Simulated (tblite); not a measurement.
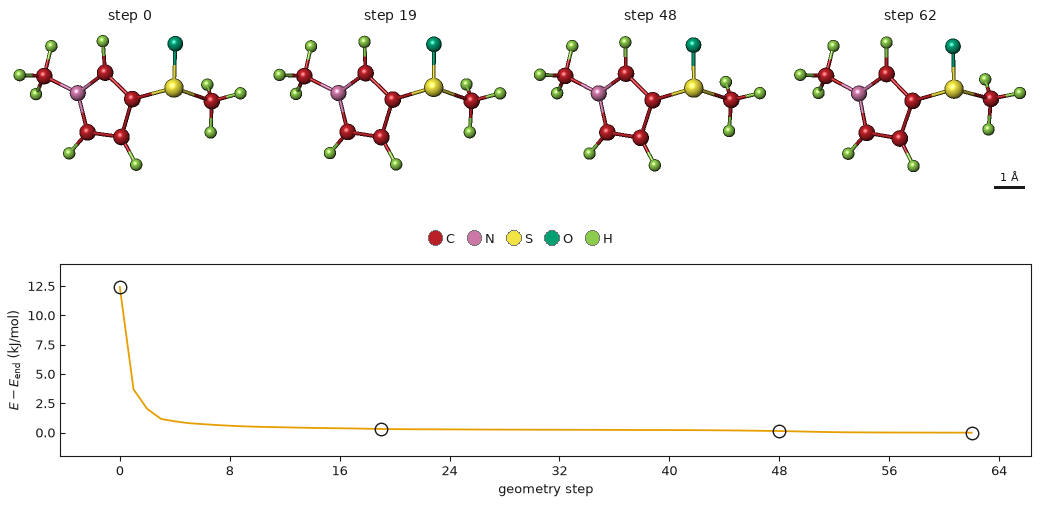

Frames of a relaxation of C6H9NOS, marked on the history of the run. Style: ball-and-stick. Shown at a tilt.

All numbers below come from GFN2-xTB geometry optimisation, gas phase (tblite 0.8.0). 

**Describe the path.**

Over 62 geometry steps the energy falls by 12.4 kJ/mol. An H atom moves most after the best rigid fit: 0.23 Å. By element the largest moves are H 0.23 Å, O 0.13 Å, C 0.12 Å, S 0.07 Å, N 0.04 Å. Near-neighbour distances that change, for instance: O–S 1.510 → 1.465 Å, C–S 1.814 → 1.857 Å, C–N 1.381 → 1.354 Å, C–S 1.783 → 1.797 Å. Among the angles between lasting bonds that change: C–S–C 97.7° → 94.2°, C–C–H 130.9° → 128.8°, N–C–H 108.9° → 111.0°. From step 0 to 19: an H atom moves most (0.06 Å), energy −12.1 kJ/mol. From step 19 to 48: an H atom moves most (0.10 Å), energy −0.18 kJ/mol. From step 48 to 62: an H atom moves most (0.11 Å), energy −0.14 kJ/mol.

```csv
step,"E − E(0), kJ/mol"
0,0.00
1,-8.73
2,-10.40
3,-11.24
4,-11.45
5,-11.61
6,-11.69
7,-11.76
8,-11.83
9,-11.88
10,-11.91
13,-11.99
15,-12.03
18,-12.08
21,-12.13
24,-12.14
26,-12.15
29,-12.16
32,-12.17
35,-12.18
37,-12.19
40,-12.20
43,-12.21
46,-12.25
48,-12.28
51,-12.35
54,-12.39
57,-12.41
59,-12.41
62,-12.42
```

Run time: the GFN2-xTB geometry optimisation behind this (18 atoms in its input) took 0.86 s (wall time) on one thread of Intel Xeon Platinum 8259CL, with a peak memory of 0.18 GiB. The host was shared with other jobs.
